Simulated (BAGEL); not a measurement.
**HF/6-31G(d) (density fitting with qzvpp-jkfit, spherical functions) run of C2H3Al (ethynylalumane)**

Aim: the energy change on altering one bond length of C2H3Al (ethynylalumane) at HF/6-31G* (density fitting with qzvpp-jkfit, spherical functions), from 2 runs. 

The results are computed with BAGEL 1.2.2.

1 further run of the same task is left out (set aside as unsound or not needed). Runs told in other sessions of the task aren't counted.

## (1) The molecule

C2H3Al has 6 atoms, charge 0, and is taken as a singlet. As SMILES, `C#[C][AlH2]`. The coordinates come from a PBE0-D4/def2-TZVP relaxation.

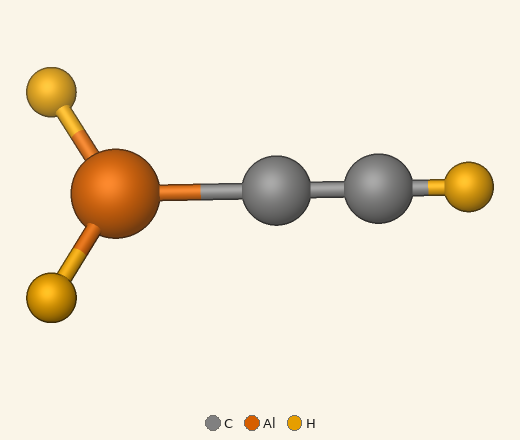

Viewed from a chosen angle; carbon grey, aluminium orange, hydrogen amber.

## (2) The energy at HF/6-31G(d) (density fitting with qzvpp-jkfit, spherical functions)

input.json reads:

```json
{ "bagel": [

{
  "title": "molecule",
  "basis": "6-31gs.json",
  "df_basis": "qzvpp-jkfit",
  "angstrom": true,
  "geometry": [
    { "atom": "C", "xyz": [   -0.792800,   -1.637600,   -0.298100 ] },
    { "atom": "C", "xyz": [   -0.266100,   -0.564200,   -0.106200 ] },
    { "atom": "Al", "xyz": [    0.564800,    1.124200,    0.195000 ] },
    { "atom": "H", "xyz": [   -1.257000,   -2.583100,   -0.467400 ] },
    { "atom": "H", "xyz": [    1.356700,    1.804700,   -0.990500 ] },
    { "atom": "H", "xyz": [    0.436600,    1.792000,    1.621000 ] }
  ]
},
{
  "title": "hf",
  "charge": 0
},
{
  "title": "print",
  "file": "orbitals.molden",
  "orbitals": true
}

]}
```

The basis set 6-31G* is read from a file made from the Basis Set Exchange's data (not shown).

Started as:

```
$ BAGEL_NUM_THREADS=1 BAGEL input.json > input.out
```

The log of the run:

```text
* using 1 threads per process

  ===============================================================
  ===============================================================

  *** Geometry ***

  { "atom" : "C", "xyz" : [     -1.498175,     -3.094616,     -0.563327 ] },
  { "atom" : "C", "xyz" : [     -0.502856,     -1.066183,     -0.200689 ] },
  { "atom" : "Al", "xyz" : [      1.067317,      2.124430,      0.368497 ] },
  { "atom" : "H", "xyz" : [     -2.375386,     -4.881352,     -0.883258 ] },
  { "atom" : "H", "xyz" : [      2.563791,      3.410389,     -1.871774 ] },
  { "atom" : "H", "xyz" : [      0.825054,      3.386389,      3.063246 ] },

  Number of auxiliary basis functions:      332

  Since a DF basis is specified, we compute 2- and 3-index integrals:
    o Being stored without compression. Storage requirement is 0.007 GB

  Number of basis functions:       52
  Number of electrons      :       28

    * METHOD: MOLECULE                             0.09

  *** RHF ***

  === Nuclear Repulsion ===
    69.4104621829

      * DIIS with orbital gradients will be used.

  === RHF iteration (6-31gs.json) ===
      0       -319.23768844          0.01834606           0.01
      1       -319.30547417          0.00766851           0.01
      2       -319.31562667          0.00232914           0.01
      3       -319.31669176          0.00108700           0.01
      4       -319.31690839          0.00009407           0.01
      5       -319.31691429          0.00004633           0.01
      6       -319.31691622          0.00002253           0.01
      7       -319.31691681          0.00000424           0.01
      8       -319.31691682          0.00000068           0.01
      9       -319.31691682          0.00000022           0.01
     10       -319.31691682          0.00000011           0.01
     11       -319.31691682          0.00000002           0.01
     12       -319.31691682          0.00000000           0.01
    * SCF iteration converged.

    * Permanent dipole moment:
           (    0.111398,     0.227420,     0.040906) a.u.

    * METHOD: HF                                   0.25

    * METHOD: PRINT                                0.01

  ===============================================================
```

Run time: 0.48 s. Hardware: 1 thread of Arm Neoverse V1, shared host.

## (3) The distorted shape at the same level

input.json reads:

```json
{ "bagel": [

{
  "title": "molecule",
  "basis": "6-31gs.json",
  "df_basis": "qzvpp-jkfit",
  "angstrom": true,
  "geometry": [
    { "atom": "C", "xyz": [   -1.424834,   -2.925668,   -0.528378 ] },
    { "atom": "C", "xyz": [   -0.266100,   -0.564200,   -0.106200 ] },
    { "atom": "Al", "xyz": [    0.564800,    1.124200,    0.195000 ] },
    { "atom": "H", "xyz": [   -1.889034,   -3.871168,   -0.697678 ] },
    { "atom": "H", "xyz": [    1.356700,    1.804700,   -0.990500 ] },
    { "atom": "H", "xyz": [    0.436600,    1.792000,    1.621000 ] }
  ]
},
{
  "title": "hf"
},
{
  "title": "print",
  "file": "orbitals.molden",
  "orbitals": true
}

]}
```

The basis set 6-31G* is read from a file made from the Basis Set Exchange's data (not shown).

Started as:

```
$ BAGEL_NUM_THREADS=1 BAGEL input.json > input.out
```

The log of the run:

```text
* using 1 threads per process

  ===============================================================
  ===============================================================

  *** Geometry ***

  { "atom" : "C", "xyz" : [     -2.692546,     -5.528711,     -0.998490 ] },
  { "atom" : "C", "xyz" : [     -0.502856,     -1.066183,     -0.200689 ] },
  { "atom" : "Al", "xyz" : [      1.067317,      2.124430,      0.368497 ] },
  { "atom" : "H", "xyz" : [     -3.569757,     -7.315447,     -1.318420 ] },
  { "atom" : "H", "xyz" : [      2.563791,      3.410389,     -1.871774 ] },
  { "atom" : "H", "xyz" : [      0.825054,      3.386389,      3.063246 ] },

  Number of auxiliary basis functions:      332

  Since a DF basis is specified, we compute 2- and 3-index integrals:
    o Being stored without compression. Storage requirement is 0.007 GB

  Number of basis functions:       52
  Number of electrons      :       28

    * METHOD: MOLECULE                             0.09

  *** RHF ***

  === Nuclear Repulsion ===
    55.2178073405

      * DIIS with orbital gradients will be used.

  === RHF iteration (6-31gs.json) ===
      0       -318.66752744          0.01691852           0.01
      1       -316.53790427          0.07078819           0.01
      2       -318.78000679          0.00728066           0.01
      3       -318.81085309          0.00355083           0.01
      4       -318.81894071          0.00177839           0.01
      5       -318.82270678          0.00047472           0.01
      6       -318.82291502          0.00030008           0.01
      7       -318.82295510          0.00006008           0.01
      8       -318.82295730          0.00001336           0.01
      9       -318.82295744          0.00000411           0.01
     10       -318.82295746          0.00000122           0.01
     11       -318.82295746          0.00000087           0.01
     12       -318.82295747          0.00000071           0.01
     13       -318.82295747          0.00000046           0.01
     14       -318.82295747          0.00000024           0.01
     15       -318.82295747          0.00000019           0.01
     16       -318.82295747          0.00000012           0.01
     17       -318.82295747          0.00000009           0.01
     18       -318.82295747          0.00000008           0.01
     19       -318.82295747          0.00000006           0.01
     20       -318.82295747          0.00000003           0.01
     21       -318.82295747          0.00000002           0.01
     22       -318.82295747          0.00000002           0.01
     23       -318.82295747          0.00000001           0.01
     24       -318.82295747          0.00000001           0.01
     25       -318.82295747          0.00000001           0.01
     26       -318.82295747          0.00000001           0.01
    * SCF iteration converged.

    * Permanent dipole moment:
           (    0.593962,     1.210104,     0.216429) a.u.

    * METHOD: HF                                   0.46

    * METHOD: PRINT                                0.01

  ===============================================================
```

Wall time 0.68 s (1 thread of Arm Neoverse V1, shared host).

## (4) Summary of results

At HF/6-31G* (density fitting with qzvpp-jkfit, spherical functions):

| quantity | value |
| --- | --- |
| first shape: total energy | -319.31692 Eh |
| first shape: dipole moment | 0.65 D |
| first shape: HOMO energy | -10.52 eV |
| first shape: LUMO energy | 1.04 eV |
| first shape: HOMO–LUMO gap | 11.56 eV |
| distorted shape: total energy | -318.82296 Eh |
| distorted shape: dipole moment | 3.47 D |
| distorted shape: HOMO energy | -6.25 eV |
| distorted shape: LUMO energy | -1.09 eV |
| distorted shape: HOMO–LUMO gap | 5.16 eV |
| energy change with the C1–C2 bond stretched from 1.211 to 2.664 Å | 13.441 eV |

What this shows: One bond (distorted shape) is far stretched, which a spin-restricted single reference describes badly; a broken-symmetry solution may lie lower. With the C1–C2 bond stretched from 1.211 to 2.664 Å the energy rises by 13.44 eV (1297 kJ/mol). The first shape isn't relaxed at this level, so the change isn't measured from a minimum. A restricted reference can't describe the breaking bond well at this length.
